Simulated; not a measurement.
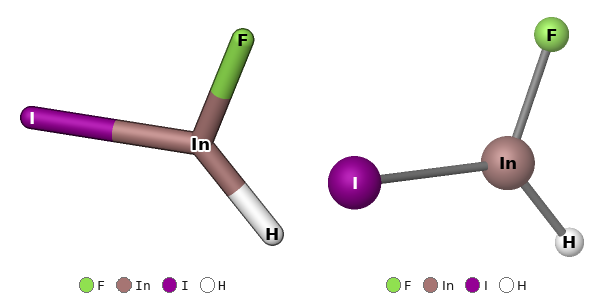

The same structure drawn twice, from different directions.

Computed geometry: PBE0-D4/def2-TZVP optimisation.

What is the molecular formula?

FHIIn, 4 atoms: 1 fluorine, 1 hydrogen, 1 iodine and 1 indium.

Give the symmetry (Schoenflies symbol).

Cs.

More results for the same structure follow; atom numbers are the same in all pictures, views and colours differ.

## Vibrations

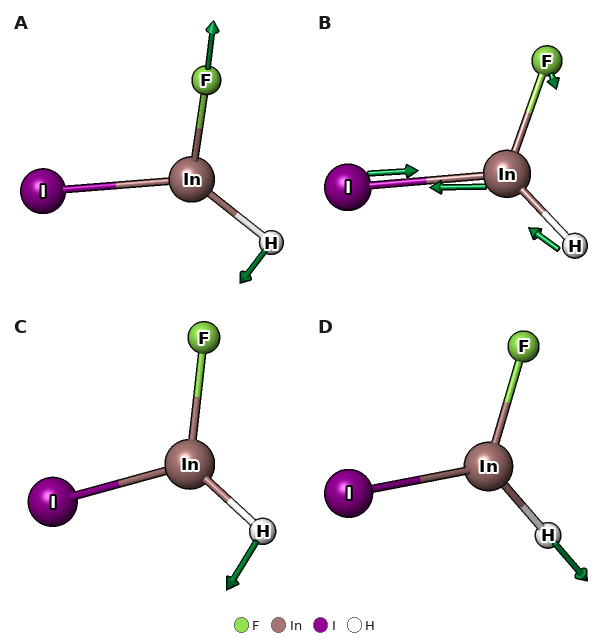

4 normal modes of one molecule or complex, as arrows. Harmonic vibrations computed with RKS PBE0-D4/def2-TZVP, core potentials on I, In at a stationary point of the same level.

Match the panels to the wavenumbers 213 cm⁻¹, 440 cm⁻¹, 596 cm⁻¹, 1893 cm⁻¹.

A: 596 cm⁻¹, In–F stretching
B: 213 cm⁻¹, In–I stretching
C: 440 cm⁻¹, angle bending
D: 1893 cm⁻¹, In–H stretching

## Levels of theory compared

Program: an electronic-structure code.

Compare dipole (D), HOMO energy (eV), HOMO–LUMO gap (eV) at these levels: B3LYP-D4/def2-TZVPP; PBE-D4/def2-TZVPP; r2SCAN-D4/def2-TZVPP; ωB97M-V/def2-TZVPP.

| level | dipole (D) | HOMO energy (eV) | HOMO–LUMO gap (eV) |
| --- | --- | --- | --- |
| B3LYP-D4/def2-TZVPP | 2.58 | −7.68 | 5.41 |
| PBE-D4/def2-TZVPP | 2.42 | −6.78 | 3.99 |
| r2SCAN-D4/def2-TZVPP | 2.53 | −7.08 | 4.53 |
| ωB97M-V/def2-TZVPP | 2.61 | −10.05 | 9.66 |

## Charges

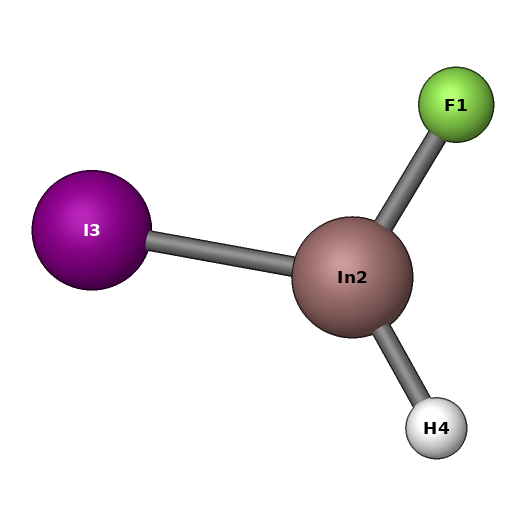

The questions are on Mulliken charges. Properties computed with RKS PBE-D4/def2-TZVPP, core potentials on I, In.

Which atom carries the highest charge (most positive or least negative)?

In2 (0.75 e).

And the lowest?

F1 (−0.43 e).

List the Mulliken charges.

```tsv
atom	value (e)
F1	−0.43
In2	0.75
I3	−0.26
H4	−0.07
```

Mulliken values depend strongly on the basis set and can even reverse the polarity of a bond.

Wall time of the runs with 4 atoms in the input: PBE-D4/def2-TZVPP single point, 2.2 s; B3LYP-D4/def2-TZVPP single point, 3.3 s; r2SCAN-D4/def2-TZVPP single point, 4.3 s; wB97M-V/def2-TZVPP single point, 10 s; PBE0-D4/def2-TZVP relaxation, 16 s; PBE0-D4/def2-TZVP vibrational analysis, 37 s. They ran on 2 threads (processor not recorded). Each time covers all that its run computed. The program was a development build.
